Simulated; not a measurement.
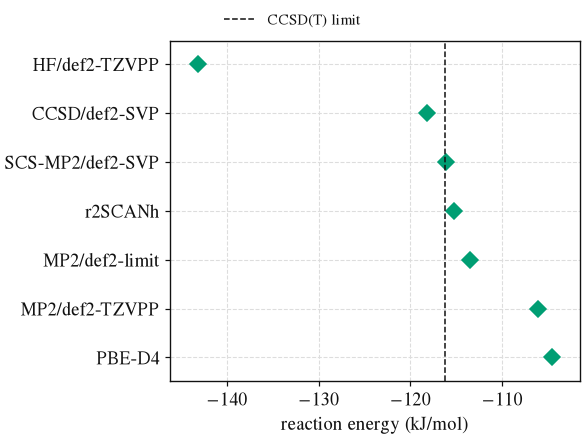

Electronic reaction energy of ZnSiNH₅O ([NH2][Zn][O][SiH3]) + HCl (Cl) → ZnSiH₃OCl ([SiH3][O][Zn][Cl]) + NH₃ (N) (SMILES in brackets) at several levels (functionals in def2-TZVPP unless a basis is named), isolated molecules at PBE0-D4 triple-zeta geometries, minima by their frequencies, no zero-point or thermal terms. The line is frozen-core CCSD(T) at the basis limit (MP2 extrapolated from triple and quadruple zeta, plus CCSD(T) less MP2 in a smaller set). Choice of cores on heavy atoms: Zn/Cu 3s3p. No dispersion term is added to r2SCANh. The distance of CCSD/def2-SVP, SCS-MP2/def2-SVP and MP2/def2-TZVPP to the limit includes basis error. The limit lies 7.3 kJ/mol from CCSD(T)/def2-TZVPP, so the line itself is uncertain by a part of that.

Question: Which level comes closest to the line (CCSD(T) limit), and which misses most?

Answer: Closest SCS-MP2/def2-SVP (−116.1 kJ/mol), against −116.3 kJ/mol; farthest HF/def2-TZVPP (−143.1 kJ/mol).

Question: Give the values.

Answer:
```
           level  kJ/mol  less CCSD(T) limit
   HF/def2-TZVPP  −143.1               −26.9
   CCSD/def2-SVP  −118.2                −2.0
SCS-MP2/def2-SVP  −116.1                 0.2
         r2SCANh  −115.3                 1.0
  MP2/def2-limit  −113.5                 2.8
  MP2/def2-TZVPP  −106.1                10.1
          PBE-D4  −104.6                11.7
   CCSD(T) limit  −116.3                 0.0
```

Caveats: no scalar relativity up to krypton; one conformer of each flexible molecule.
